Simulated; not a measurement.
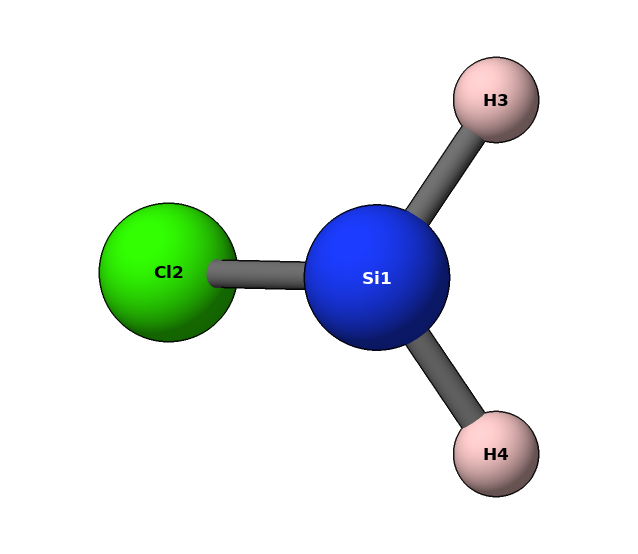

The questions are on Mulliken charges. Charge 0, doublet. Computed geometry: PBE0-D4/def2-TZVP optimisation. Method: UKS PBE0-D4/def2-TZVP.

Give the Mulliken charges atom by atom.

| atom | value (e) |
| --- | --- |
| Si1 | 0.21 |
| Cl2 | −0.22 |
| H3 | 0.01 |
| H4 | 0.01 |

Mulliken values depend strongly on the basis set and can even reverse the polarity of a bond.

Run time: the PBE0-D4/def2-TZVP relaxation behind this (4 atoms in its input) took 4.3 s on 4 threads of Arm Neoverse N1. The host was shared, and the program was a development build.
